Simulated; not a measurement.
# armchair GaN nanoribbon (N = 3, H edges): bands by functional and under strain, part 2 of 4

Wanted: the relaxed geometry and the bands of the armchair GaN nanoribbon (N = 3, H edges).

DFT PBE, plane waves, PAW; relaxation of a wire's period (the session's first sound run).

So far. Step 2 (Relaxation of atoms and period): The cell's length comes to 5.595 Å with spin left out.

**3. Bands of the perfect wire**

This step: DFT PBE, plane waves, PAW; channels and complex bands of a perfect wire.

At the relaxed period the Bloch states of the perfect wire are found at each energy: those that move forward count the open channels, and those that decay describe how a disturbance dies away inside the wire itself. An energy step of 0.035 eV is under the 0.039 eV that the program asks for its thermal average at 300 K.

Contents of input.yaml:

```yaml
crystal:
  lattice:
    - [12.854, 0.0, 0.0]
    - [0.0, 7.0, 0.0]
    - [0.0, 0.0, 5.594614329]
  atoms:
    - { symbol: Ga, position: [0.373812837, 0.5, 0.00112218] }
    - { symbol: Ga, position: [0.62621297, 0.5, 0.00112218] }
    - { symbol: "N", position: [0.380441044, 0.5, 0.32850313] }
    - { symbol: "N", position: [0.619584764, 0.5, 0.32850313] }
    - { symbol: H, position: [0.311505041, 0.5, 0.418122408] }
    - { symbol: H, position: [0.688520767, 0.5, 0.418122408] }
    - { symbol: Ga, position: [0.500012904, 0.5, 0.509731528] }
    - { symbol: "N", position: [0.500012904, 0.5, 0.840669228] }
    - { symbol: H, position: [0.268342206, 0.5, 0.864439291] }
    - { symbol: H, position: [0.731683602, 0.5, 0.864439291] }
kpoints:
  mp_grid: { grid: [1, 1, 15] }
  band_path: { path: ["Γ", Z], npoints: 50 }
scf:
  occupations: { method: fermi_dirac, width: 0.05 }
hamiltonian:
  xc: pbe
output:
  transmission:
    e_range: [-2, 2]
    de: 0.035
    kmesh: [1, 1]
    reduced_basis: true
    leads: [[0, 0]]
  dos: { e_range: [-5, 4] }
  write_potential: true
  write_density: true
  volumetric_format: npy
  elf: true
```

On the command line:

```sh
$ dft run input.yaml --threads 4 --pin off --max-ram 16384MiB --backend cpu --events-out ev --progress --plain --runs-dir out
```

Numbers of over 12 decimals in the logs are rounded to 6 here.

The program printed:

```text
[...]
Crystal: 10 atoms, lattice volume = 503.392 Å³
Basis set: ecut = 420 eV, 9851 PW (Γ)
Bands: 39, of which v1, the nominal top of the filled ones, is band 29 counted from 1 (28 counted from 0)
Symmetry: 4 space group operations
[...]
k-points: 8 of 15 (time reversal used)
[...]
SCF iter   1: F=—  HF=-12564.959016 eV  |F-HF|=—  |Δ(HF+E_count)|=         —  Δρ=1.77e-3  dr2=1.22e-2  ethr=1.77e-3  ⟨swp⟩=7.9  Hψ=1608  notcnv=0  defer=4
[...]
SCF iter   8: F=-12564.970715 eV  HF=-12564.970715 eV  |F-HF|=3.51e-8  |Δ(HF+E_count)|=   1.83e-7  Δρ=1.82e-6  dr2=1.28e-8  ethr=1.72e-10  ⟨swp⟩=11.8  Hψ=1178  notcnv=0
SCF 1 converged in 8 iterations: F = -12564.970715 eV  dr2 = 1.28e-8
[...]
NSCF: frozen V_eff on 51 k-points
transmission: 7 of 42 steps passed
transmission: 14 of 42 steps passed
[...]
transmission: 42 of 42 steps passed
WARN: The output density's exchange-correlation potential varies sharply where the density is thin. Do not read a vacuum level from v_tot or v_xc, or from such a field of the output density. On a cell that repeats whose density bears no net charge and no dipole along the vacuum's axis use v_es (v_loc + v_h of the components); under efield.dipole_correction with no amplitude use v_es + v_field, which holds any externa [...]
Second SCF, for the conductance: iteration 1, dr2 1.346e-8 eV
Second SCF, for the conductance: iteration 2, dr2 3.823e-9 eV
Second SCF, for the conductance: iteration 3, dr2 1.124e-9 eV
transmission: 7 of 42 steps passed
transmission: 14 of 42 steps passed
[...]
transmission: 42 of 42 steps passed
SCF converged after 8 iterations
Free energy (F): -12564.970715 eV
[...]
Internal energy: -12564.970715 eV  (E = F + TS)
E sigma→0 (E₀):  -12564.970715 eV
Fermi energy:    -1.508679 eV
[...]
--- Band table (eV; the first three rows and the last of 8) ---
  k-point 0: bands = [... 25 lower, -4.5057, -4.4193, -3.6846, -3.3130, 0.3224, 1.2765, 1.3255, 1.3266, ... 6 higher]
  k-point 1: bands = [... 25 lower, -4.5170, -4.4335, -3.6816, -3.3402, 0.3297, 1.2628, 1.3389, 1.3430, ... 6 higher]
  k-point 2: bands = [... 25 lower, -4.5572, -4.4747, -3.6732, -3.4189, 0.3553, 1.2240, 1.3741, 1.3935, ... 6 higher]
  k-point 7: bands = [... 25 lower, -4.8466, -4.4504, -4.2419, -3.6148, 0.9706, 0.9959, 1.3938, 1.4274, ... 6 higher]
--- Transmission ---
  basis      : 793 plane waves across, 7 finite elements along
  points     : 1, standing for a mesh of 1 x 1
  filling    : by a second SCF (3 iterations) under fermi_dirac of width 0.025852 eV on a mesh of 1 x 1 x 15, whose Fermi level is -1.503028 eV
  energies   : 115 from -2.000000 to 1.990000 eV about the Fermi level, 0.035000 eV apart; the leads are filled to 0.000000 eV, and channels, transmission and decay are at -0.005000 eV
  crystal 0  : N3H4Ga3, at the sites [0, 0], period 5.5946 Å: whole cells are its period
    offset         : up to 0.0000 Å between an atom of the period and one for which it stands
    filled         : 0.5 meV over the level at which it is neutral
    channels       : 0.000000e0 a spin
    conductance    : none, the energies end too early or step too widely for 300 K: set another output.transmission.e_range or a lower de, or, where they end at an eighth of basis.ecutwfc, a higher one
    slowest decay  : 0.4039 /Å at (0.0000, 0.0000)
```

It took 2.1 min on 4 threads of Intel Xeon Platinum 8488C (Sapphire Rapids), shared host; peak memory 1.2 GiB; 7.1 min of CPU time.

This step gave:

```yaml
channels_at_the_energy_nearest_the_fermi_level_one_spin: 0
slowest_decay_in_the_lead_at_the_energy_nearest_the_fermi_level: 0.4039 Å⁻¹
band_gap: 3.635 eV
```

Open channels of the lead, one spin against energy, zero at the Fermi level:

```csv
energy (eV),"open channels of the lead, one spin"
-2.000,1
-1.510,0
```

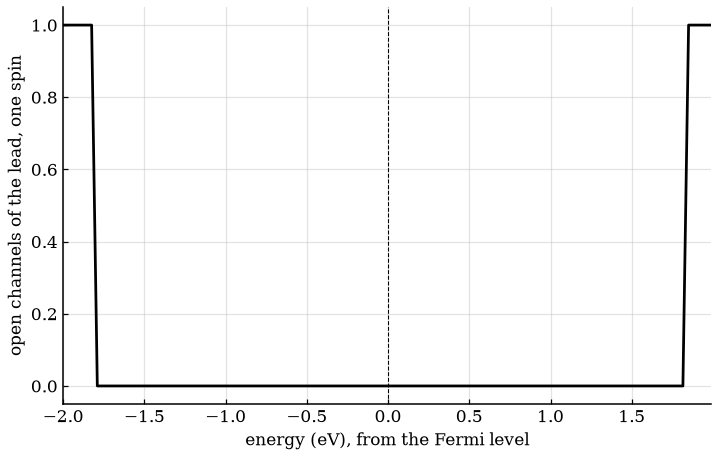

Open channels of the lead, one spin against energy.

The slowest values at each energy, most degenerate partners merged, listed up to 1.5 1/Å. Table of Im kz of the slowest decaying states by energy, zero at the Fermi level:

```csv
energy (eV),decay 1 (Å⁻¹),decay 2 (Å⁻¹),decay 3 (Å⁻¹),decay 4 (Å⁻¹)
-2.000,0.364,0.374,0.379,0.472
-1.510,0.236,0.397,0.402,0.539
-0.985,0.361,0.407,0.417,0.585
-0.495,0.409,0.421,0.425,0.614
-0.005,0.404,0.415,0.463,0.636
0.485,0.392,0.399,0.485,0.609
1.010,0.368,0.370,0.493,0.562
1.500,0.313,0.339,0.486,0.494
```

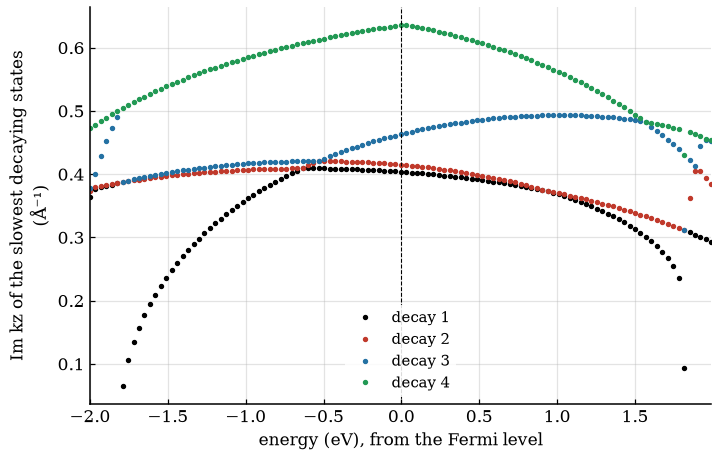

Im kz of the slowest decaying states against energy.

Electronic bands along the path, in eV, zero at the Fermi level:

```csv
point,band 26,band 27,band 28,band 29,band 30,band 31,band 32,band 33
Γ,-3.00,-2.91,-2.18,-1.80,1.83,2.79,2.83,2.84
Z,-3.35,-2.89,-2.79,-2.11,2.48,2.54,2.87,2.93
```

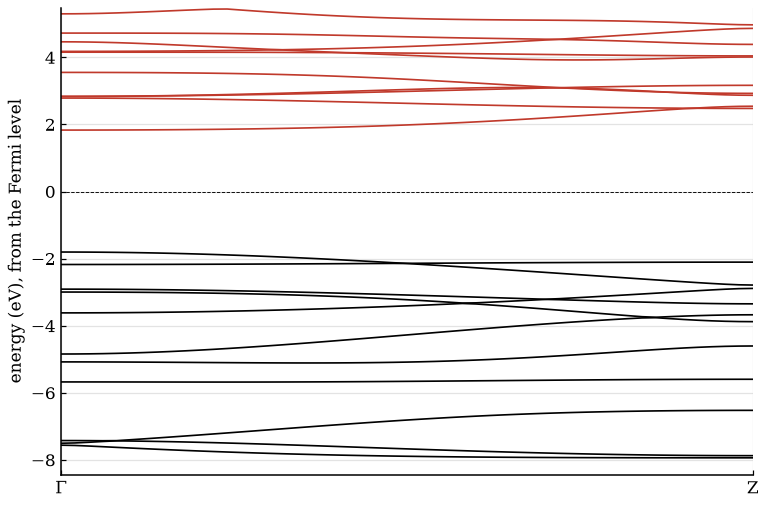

Electronic bands along the path; lines of filled and empty bands in two colours.

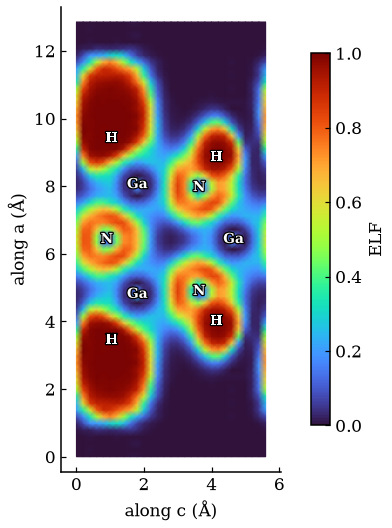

ELF in the ca plane at fractional y = 0.500, with atoms of Ga and N and H within 0.2 Å of it. It is the smooth field of the valence electrons, not physical close to the nuclei. The map starts off the cell's origin, so that atoms lie inside it.

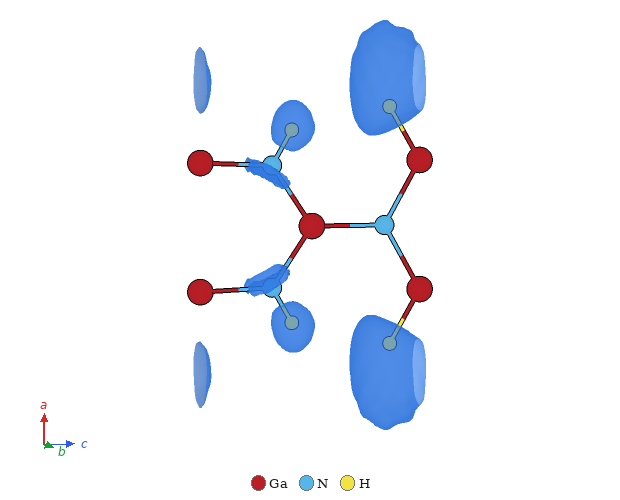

Surface of ELF = 0.85.

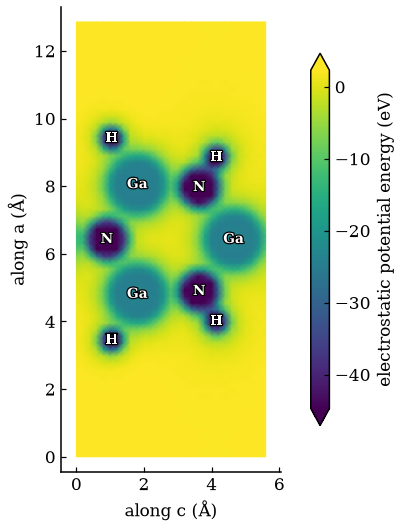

Electrostatic potential energy in the ca plane at fractional y = 0.500, with atoms of Ga and N and H within 0.2 Å of it. With pseudopotentials it is smooth inside the atoms' cores, unlike the true potential. The map starts off the cell's origin, so that atoms lie inside it.

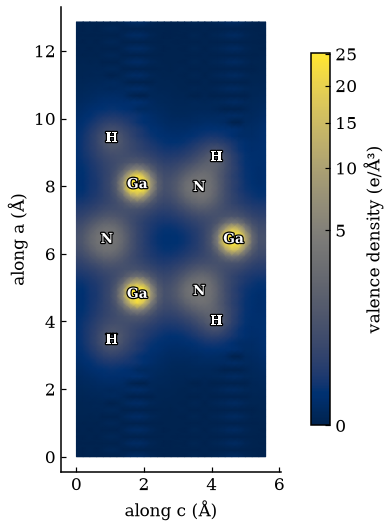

Valence density in the ca plane at fractional y = 0.500, with atoms of Ga and N and H within 0.2 Å of it. It is the smooth field of the valence electrons, not physical close to the nuclei. The map starts off the cell's origin, so that atoms lie inside it. The colour scale is stretched toward low values.

By hand: a barrier of this wire, of length L, would pass T ∝ exp(−2κL) at this energy; with κ = 0.404 Å⁻¹ one decade takes ln 10 / (2κ) = 2.85 Å.

At the computed energy nearest the Fermi level there are 0 channels a spin; the gap is 3.64 eV.

**4. Levels at the same atoms, level LDA, cutoff 420 eV**

This step: DFT LDA, plane waves, PAW; bands of a perfect wire at the PBE geometry.

The atoms stay at the PBE geometry and the functional changes. At fixed atoms LDA and the gradient-corrected functionals usually give like bands; this run checks that. Against the first PBE run of this kind, the mesh along the wire has 11 points against 15.

Changes to input.yaml since step 3:

```diff
@@ -17,3 +17,3 @@
 kpoints:
-  mp_grid: { grid: [1, 1, 15] }
+  mp_grid: { grid: [1, 1, 11] }
   band_path: { path: ["Γ", Z], npoints: 50 }
@@ -22,14 +22,2 @@
 hamiltonian:
-  xc: pbe
-output:
-  transmission:
-    e_range: [-2, 2]
-    de: 0.035
-    kmesh: [1, 1]
-    reduced_basis: true
-    leads: [[0, 0]]
-  dos: { e_range: [-5, 4] }
-  write_potential: true
-  write_density: true
-  volumetric_format: npy
-  elf: true
+  xc: lda
```

The program printed:

```text
[...]
Crystal: 10 atoms, lattice volume = 503.392 Å³
Basis set: ecut = 420 eV, 9851 PW (Γ)
Bands: 39, of which v1, the nominal top of the filled ones, is band 29 counted from 1 (28 counted from 0)
Symmetry: 4 space group operations
[...]
k-points: 6 of 11 (time reversal used)
[...]
SCF iter   1: F=—  HF=-12305.068035 eV  |F-HF|=—  |Δ(HF+E_count)|=         —  Δρ=6.01e-3  dr2=1.84e-1  ethr=1.77e-3  ⟨swp⟩=7.7  Hψ=1198  notcnv=0  defer=2
[...]
SCF iter   8: F=-12305.025692 eV  HF=-12305.025692 eV  |F-HF|=4.28e-8  |Δ(HF+E_count)|=   9.82e-8  Δρ=2.61e-6  dr2=2.99e-8  ethr=1.72e-10  ⟨swp⟩=12.5  Hψ=1017  notcnv=0
SCF 1 converged in 8 iterations: F = -12305.025692 eV  dr2 = 2.99e-8
[...]
SCF converged after 8 iterations
Free energy (F): -12305.025692 eV
[...]
Internal energy: -12305.025692 eV  (E = F + TS)
E sigma→0 (E₀):  -12305.025692 eV
Fermi energy:    -1.711235 eV
[...]
--- Band table (eV; the first three rows and the last of 6) ---
  k-point 0: bands = [... 25 lower, -4.7755, -4.6083, -3.9356, -3.5450, 0.1580, 0.9525, 0.9817, 1.2402, ... 6 higher]
  k-point 1: bands = [... 25 lower, -4.7926, -4.6356, -3.9298, -3.5969, 0.1660, 0.9253, 1.0064, 1.2677, ... 6 higher]
  k-point 2: bands = [... 25 lower, -4.8648, -4.7112, -3.9143, -3.7428, 0.2055, 0.8533, 1.0746, 1.3399, ... 6 higher]
  k-point 5: bands = [... 25 lower, -5.0233, -4.7417, -4.4679, -3.8623, 0.6289, 0.7437, 1.1437, 1.2019, ... 6 higher]
```

It took 8.5 s on 4 threads; peak memory 1.1 GiB.

Numbers from this step:

| Item | Value |
| --- | --- |
| band gap | 3.703 eV |

Electronic bands along the path, in eV, zero at the Fermi level:

```csv
point,band 26,band 27,band 28,band 29,band 30,band 31,band 32,band 33
Γ,-3.06,-2.90,-2.22,-1.83,1.87,2.66,2.69,2.95
Z,-3.33,-2.95,-2.84,-2.15,2.33,2.52,2.83,2.86
```

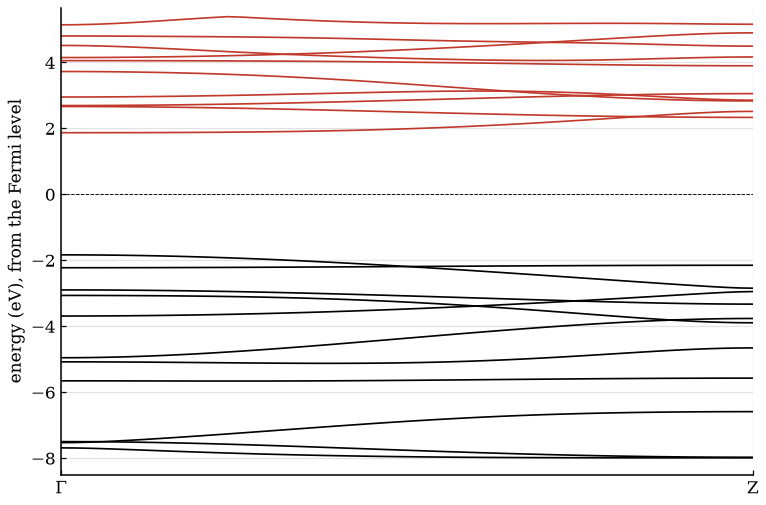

Electronic bands along the path; lines of filled and empty bands in two colours.

The gap is 3.70 eV, against 3.64 eV under PBE at the relaxed period.

**5. Another level of theory, level PBEsol, cutoff 420 eV**

This step: DFT PBEsol, plane waves, PAW; bands of a perfect wire at the PBE geometry.

The atoms stay at the PBE geometry and the functional changes. At fixed atoms LDA and the gradient-corrected functionals usually give like bands; this run checks that. Against the first PBE run of this kind, the mesh along the wire has 11 points against 15.

Changes to input.yaml since step 4:

```diff
@@ -22,2 +22,2 @@
 hamiltonian:
-  xc: lda
+  xc: pbesol
```

The program printed:

```text
[...]
Crystal: 10 atoms, lattice volume = 503.392 Å³
Basis set: ecut = 420 eV, 9851 PW (Γ)
Bands: 39, of which v1, the nominal top of the filled ones, is band 29 counted from 1 (28 counted from 0)
Symmetry: 4 space group operations
[...]
k-points: 6 of 11 (time reversal used)
[...]
--- Band table (eV; the first three rows and the last of 6) ---
  k-point 0: bands = [... 25 lower, -4.5585, -4.4302, -3.7273, -3.3509, 0.3581, 1.2312, 1.2659, 1.3535, ... 6 higher]
  k-point 1: bands = [... 25 lower, -4.5782, -4.4571, -3.7218, -3.4020, 0.3690, 1.2049, 1.2904, 1.3849, ... 6 higher]
  k-point 2: bands = [... 25 lower, -4.6568, -4.5317, -3.7068, -3.5455, 0.4161, 1.1350, 1.3581, 1.4707, ... 6 higher]
  k-point 5: bands = [... 25 lower, -4.8488, -4.5329, -4.2616, -3.6570, 0.9169, 0.9816, 1.4111, 1.4263, ... 6 higher]
[key lines of the parts left out:]
SCF converged after 8 iterations
Free energy (F): -12428.126892 eV
Fermi energy:    -1.511912 eV
```

Run time: 8.7 s. Hardware: 4 threads; peak memory 1.1 GiB; 33 s of CPU time.

The electronic bands at the labelled points (eV, zero at the Fermi level):

```csv
point,band 26,band 27,band 28,band 29,band 30,band 31,band 32,band 33
Γ,-3.05,-2.92,-2.22,-1.84,1.87,2.74,2.78,2.87
Z,-3.35,-2.94,-2.84,-2.14,2.42,2.56,2.88,2.90
```

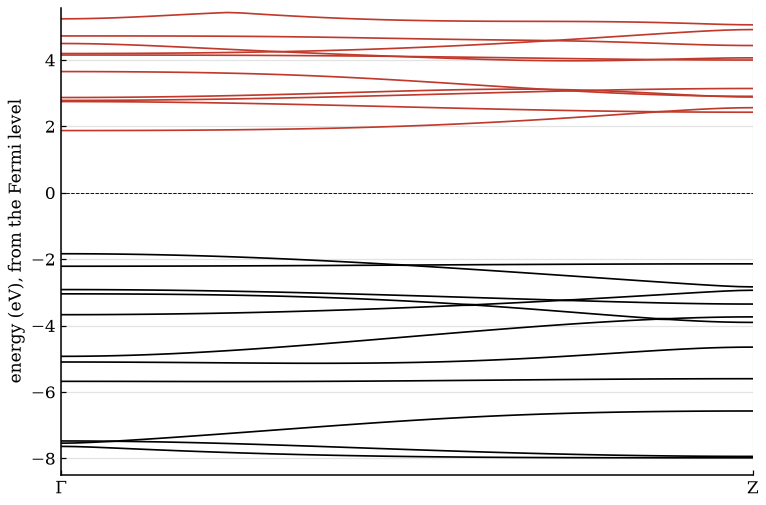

Electronic bands along the path; lines of filled and empty bands in two colours.

The gap is 3.71 eV, against 3.64 eV under PBE at the relaxed period.

**6. Levels at the same atoms, level r2SCAN, cutoff 500 eV**

This step: DFT r2SCAN, plane waves, PAW; bands of a perfect wire at the PBE geometry.

The atoms stay at the PBE geometry and the functional changes. r2SCAN also reads the kinetic-energy density; it often gives larger moments and wider gaps than PBE, at a higher cost. Against the first PBE run of this kind, the cutoff is 500 eV against 420 and the mesh along the wire has 11 points against 15.

Changes to input.yaml since step 5:

```diff
@@ -22,2 +22,2 @@
 hamiltonian:
-  xc: pbesol
+  xc: r2scan
```

The program printed:

```text
[...]
Crystal: 10 atoms, lattice volume = 503.392 Å³
Basis set: ecut = 500 eV, 12811 PW (Γ), exchange–correlation on 384×216×180 points (64 copies of the dense FFT grid, shifted against one another)
Bands: 39, of which v1, the nominal top of the filled ones, is band 29 counted from 1 (28 counted from 0)
Symmetry: 4 space group operations
[...]
k-points: 6 of 11 (time reversal used)
[...]
--- Band table (eV; the first three rows and the last of 6) ---
  k-point 0: bands = [... 25 lower, -4.7492, -4.6890, -3.9516, -3.5782, 0.5855, 1.5181, 1.5839, 1.9568, ... 6 higher]
  k-point 1: bands = [... 25 lower, -4.7745, -4.7162, -3.9465, -3.6287, 0.6018, 1.4908, 1.6074, 1.9856, ... 6 higher]
  k-point 2: bands = [... 25 lower, -4.8672, -4.7916, -3.9325, -3.7710, 0.6639, 1.4186, 1.6728, 2.0586, ... 6 higher]
  k-point 5: bands = [... 25 lower, -5.1328, -4.7658, -4.4885, -3.8861, 1.1947, 1.3177, 1.7537, 1.8405, ... 6 higher]
[key lines of the parts left out:]
SCF converged after 8 iterations
Free energy (F): -12589.849645 eV
Fermi energy:    -1.508359 eV
```

Wall time 18 s (4 threads); peak memory 1.9 GiB; 68 s of CPU time.

The gap is 4.16 eV, against 3.64 eV under PBE at the relaxed period.

**7. Side by side**

Times are for 4 threads of Intel Xeon Platinum 8488C (Sapphire Rapids), shared host. The runs compared:

```csv
no.,level,band gap (eV),time,memory (GiB)
1,LDA,3.703,8.5 s,1.1
2,PBEsol,3.709,8.7 s,1.1
3,r2SCAN,4.164,18 s,1.9
```

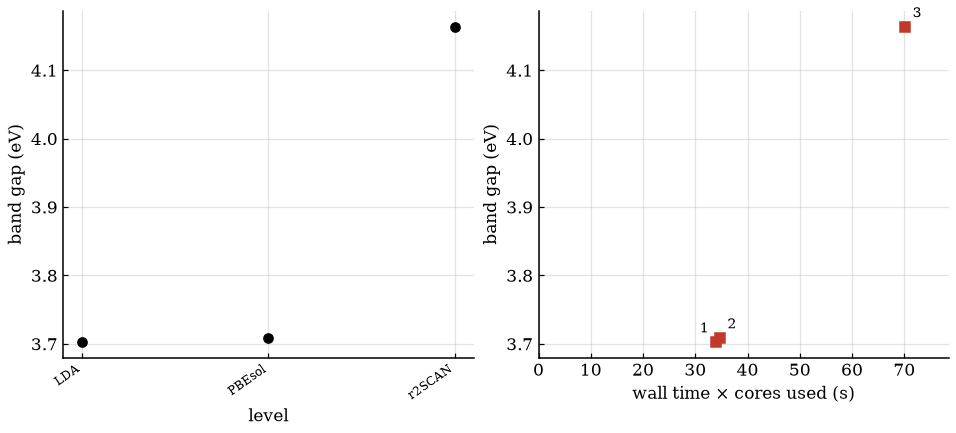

The series as plots; the last panel sets the first result against cost, with the runs numbered as in the table.

(Part 2 of 4 ends here.)

[Logs are printed without paths, hosts, clocks, repeated set-up lines and the standing remarks that a program may print on its own settings, such as how far it seeks lower states.]

[Hosts, paths, dates, database ids (printed as entryN), source tags and the programs' standing remarks are cut or masked in the printed files.]
